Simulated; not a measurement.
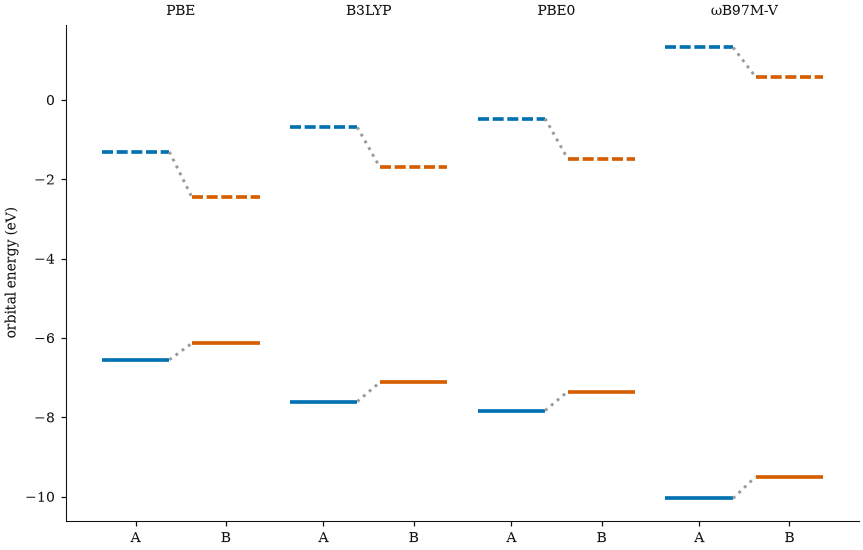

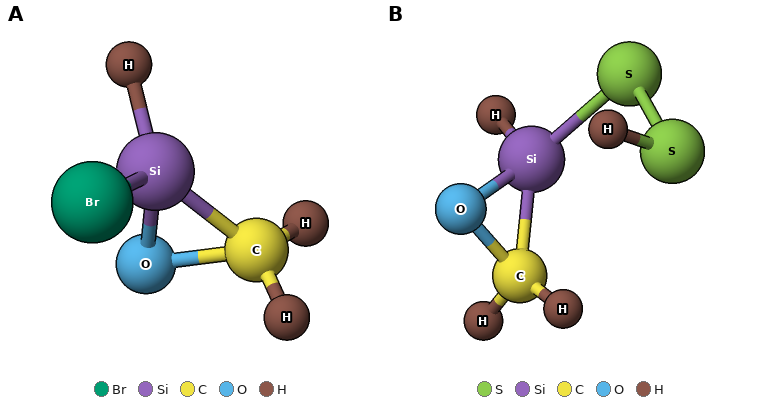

One change: A, CH₃BrOSi (SMILES Br[Si@H]1CO1), becomes B, CH₄OS₂Si (SMILES SS[Si@H]1CO1). Br on Si is replaced by HS₂. HOMO (solid) and LUMO (dashed) computed in def2-TZVPP at PBE0-D4/def2-TZVP geometries, both minima by their frequencies, gas phase. Empty levels above zero depend strongly on the basis.

What does the change do to HOMO and LUMO?

PBE: the HOMO rises by 0.42 eV, the LUMO falls by 1.15 eV, and the separation goes from 5.24 to 3.68 eV. B3LYP: the HOMO rises by 0.49 eV, the LUMO falls by 1.01 eV, and the separation goes from 6.92 to 5.42 eV. PBE0: the HOMO rises by 0.48 eV, the LUMO falls by 1.01 eV, and the separation goes from 7.36 to 5.87 eV. ωB97M-V: the HOMO rises by 0.55 eV, the LUMO falls by 0.74 eV, and the separation goes from 11.37 to 10.08 eV.

Do the functionals agree on the effect?

They agree on the direction for both levels; the HOMO shift lies between 0.42 and 0.55 eV and the LUMO shift between −1.15 and −0.74 eV, while the separations themselves differ by up to 6.4 eV between functionals.

Known limits of this run: one conformer of each flexible molecule.
